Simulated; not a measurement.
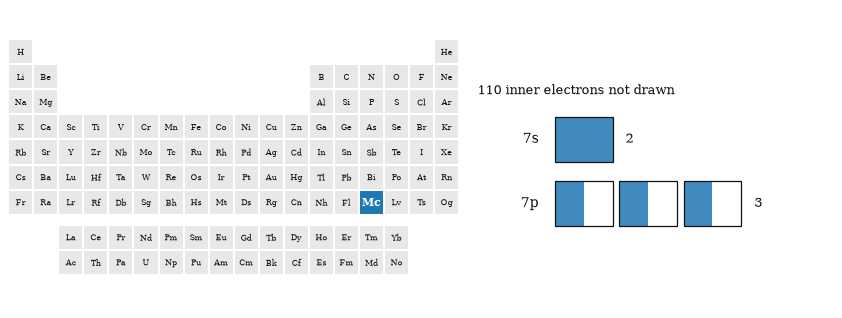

**Figure 1.** Left, the place of moscovium in the periodic table; right, the outer shells as the input fills them: a box for each of the 2l + 1 orbitals, shaded by the share of the shell that is filled, with the electron count at the right.

**Atomic calculation, with input and output: Mc**

Atomic moscovium (Mc) in the configuration [Rn] 5f14 6d10 7s2 7p3 (high spin). Computed at this level: non-relativistic Kohn-Sham, PBE, spin-polarised, spherical densities, point nucleus (the in-house radial solver).

Log:
```
1s      1   1.0000       -5867.72019070
2s      1   1.0000       -1065.45554725
2p      1   3.0000       -1038.28084227
3s      1   1.0000        -290.05347844
3p      1   3.0000        -276.09551058
3d      1   5.0000        -249.99162579
4s      1   1.0000         -83.42960730
4p      1   3.0000         -76.49169617
4d      1   5.0000         -63.43270444
4f      1   7.0000         -44.99916953
5s      1   1.0000         -21.26194889
5p      1   3.0000         -18.17305847
5d      1   5.0000         -12.52944435
5f      1   7.0000          -5.20834364
6s      1   1.0000          -3.85435631
6p      1   3.0000          -2.77721379
6d      1   5.0000          -1.03592281
7s      1   1.0000          -0.39289166
7p      1   3.0000          -0.18706120
1s      2   1.0000       -5867.71941096
2s      2   1.0000       -1065.45532788
2p      2   3.0000       -1038.28031342
3s      2   1.0000        -290.05314231
3p      2   3.0000        -276.09505057
3d      2   5.0000        -249.99120931
4s      2   1.0000         -83.42901068
4p      2   3.0000         -76.49104978
4d      2   5.0000         -63.43207942
4f      2   7.0000         -44.99859923
5s      2   1.0000         -21.26082572
5p      2   3.0000         -18.17186777
5d      2   5.0000         -12.52808879
5f      2   7.0000          -5.20656121
6s      2   1.0000          -3.85098454
6p      2   3.0000          -2.77352836
6d      2   5.0000          -1.02715995
7s      2   1.0000          -0.33741507
7p      2   0.0000          -0.12837564
Etot -43589.52496504851
Ekin 43582.63898373095
Encl -103223.99546999874
Eh 16677.67238606703
Exc -625.8408648477483
err 3.7714799660226955e-09
it 14
```

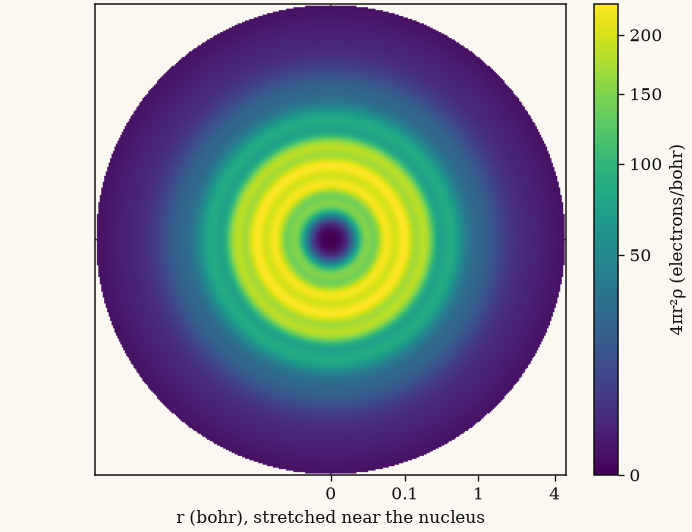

**Figure 2.** The radial density 4πr²ρ as a disc about the nucleus, with the radius drawn as r to the power 0.3. There are 5 maxima, at r = 0.00997, 0.0408, 0.0998, 0.215 and 0.498 bohr, parted by minima at 0.0164, 0.0643, 0.165 and 0.389 bohr, inside which lie 1.9, 11.4, 31.9 and 62.0 electrons. The configuration has 7 principal shells, so not every shell has a maximum of its own.

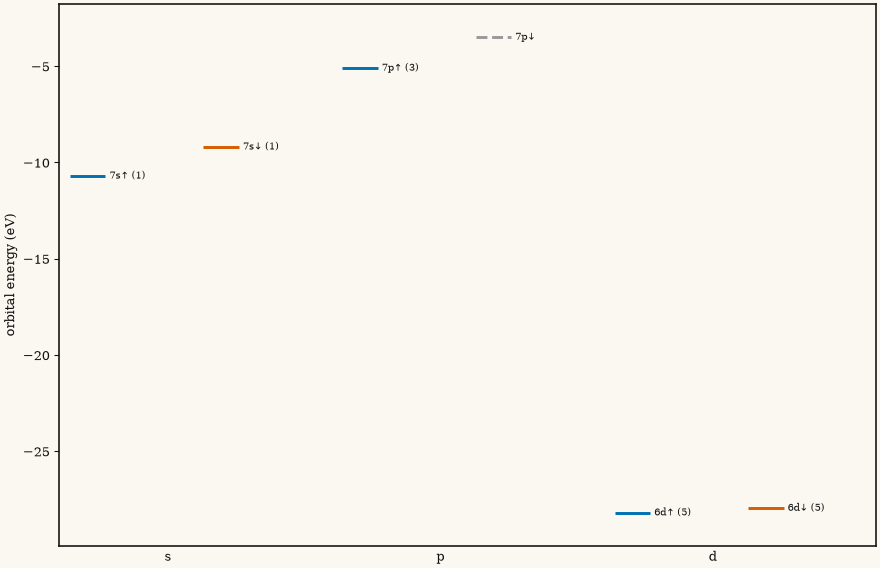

**Figure 3.** The outer levels are drawn by angular momentum (occupations in brackets, up spins at the left of each column and down spins at the right, empty levels dashed). The highest occupied level is 7p up at −5.09 eV. From the top down the occupied levels run 7p up (−5.09 eV), 7s down (−9.18 eV), 7s up (−10.7 eV), 6d down (−28.0 eV), 6d up (−28.2 eV). The lowest empty level drawn is 7p down at −3.49 eV. The largest exchange splitting (down less up) among the shells drawn in both spins is that of 7p, 1.60 eV.

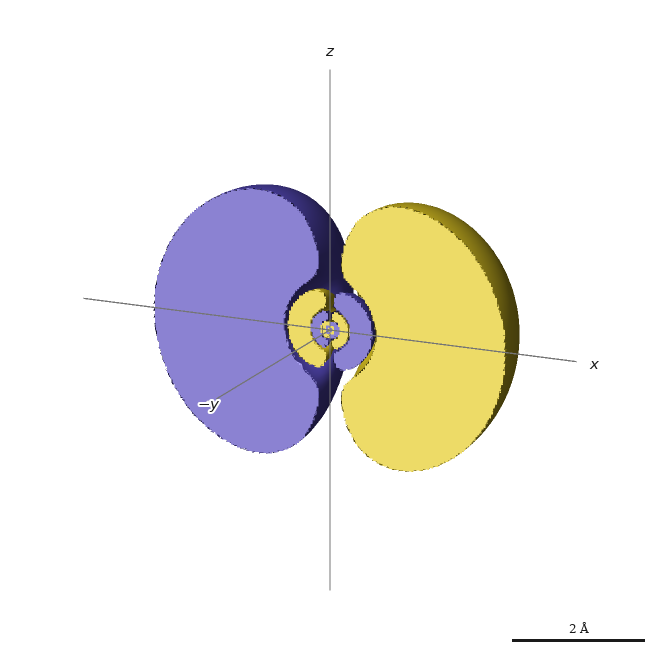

**Figure 4.** The 7p(x) orbital of up spin. The surface of constant |ψ| that holds about 90 % of the electron is drawn, yellow where ψ is positive and blue where it is negative, with the half in front of the xz plane cut away and the cut face painted. The radial function comes from the spherical calculation and is multiplied by a real spherical harmonic; the overall sign is chosen so that the largest lobe of P(r) is positive. It has the nodal plane yz and 5 radial nodes, at r = 0.0514, 0.138, 0.299, 0.617 and 1.39 bohr; only the outer 2 can be made out at this scale. The outermost maximum of P² lies at 2.82 bohr, ⟨r⟩ = 3.34 bohr, 90 % of the charge lies within 4.93 bohr, and the eigenvalue is −5.09 eV, with 3 electrons in the shell for this spin.

The input:
```
Z 115
configuration [Rn] 5f14 6d10 7s2 7p3
relativity non-relativistic
functional pbe,pbe
spin polarised
nucleus point
```

Energies in input and log are in hartree, lengths in bohr.

Summary:

| quantity | value |
| --- | --- |
| outcome | converged |
| total energy | −43589.5250 hartree |
| kinetic energy | 43582.6390 hartree |
| electron–nucleus energy | −103223.9955 hartree |
| Hartree energy | 16677.6724 hartree |
| exchange–correlation energy | −625.840865 hartree |
| radius at density 0.001 e/bohr³ | 5.08 bohr |
| SCF iterations | 14 |
| hardware | 1 CPU thread, shared host |

Notes:

Relativity is left out, which matters for an atom this heavy.

Cost: the run behind this took 0.35 s on one thread (processor not recorded).
